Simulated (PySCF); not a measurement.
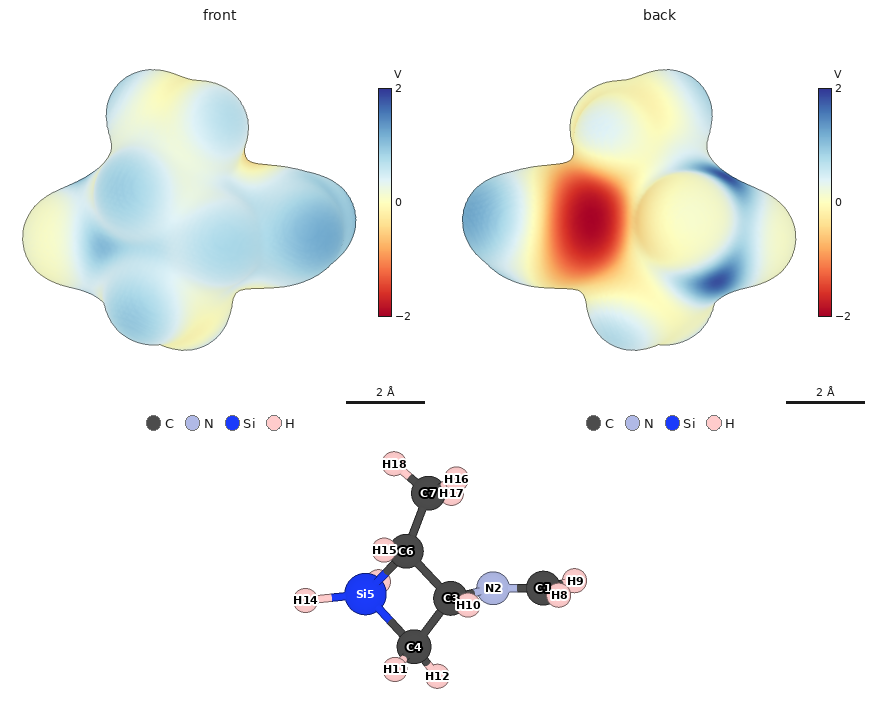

The picture shows: C$_{5}$H$_{11}$NSi. The molecular electrostatic potential painted on the density surface at 0.004 e/bohr³, seen from the front and from behind; the colour scale runs from red (negative) to blue (positive). The bare structure is drawn below in the same view.

Geometry: GFN2-xTB.

Computed with PBE0/pcSseg-1, SCF density, gas phase, non-relativistic (PySCF).

| atom | x (Å) | y (Å) | z (Å) |
| --- | --- | --- | --- |
| C | 2.3565 | -0.3881 | 0.8032 |
| N | 1.3441 | 0.1926 | 0.3574 |
| C | 0.4152 | -0.4949 | -0.4761 |
| C | 0.2447 | 0.3401 | -1.7652 |
| Si | -1.2258 | 1.2657 | -0.9735 |
| C | -1.0160 | -0.3130 | 0.0935 |
| C | -1.1322 | -0.2884 | 1.6065 |
| H | 2.6053 | -1.4390 | 0.6048 |
| H | 3.0440 | 0.1679 | 1.4247 |
| H | 0.7067 | -1.5478 | -0.6438 |
| H | -0.0331 | -0.2961 | -2.6028 |
| H | 1.1429 | 0.8876 | -2.0382 |
| H | -0.8832 | 2.5156 | -0.3054 |
| H | -2.4563 | 1.3760 | -1.7598 |
| H | -1.6368 | -1.1252 | -0.2954 |
| H | -0.8122 | -1.2382 | 2.0365 |
| H | -0.5084 | 0.4998 | 2.0202 |
| H | -2.1641 | -0.1082 | 1.9018 |

**Which sites attract a positive test charge, and which a negative one?**

A positive charge is drawn to the negative regions and a negative charge to the positive ones. The most negative region (about −1.9 V) lies over N2, the most positive (about +1.7 V) over Si5. N2 is a likely acceptor of a hydrogen bond.

**What dipole moment does the calculation give?**

Its dipole moment is 1.34 D.

Run time: the PBE0/pcSseg-1 NMR shielding run behind this (18 atoms in its input) needed 2 min (wall time) on one thread of Intel Xeon at 2.5 GHz, with a peak memory of 0.83 GiB. The host was shared with other jobs, which can slow a run.
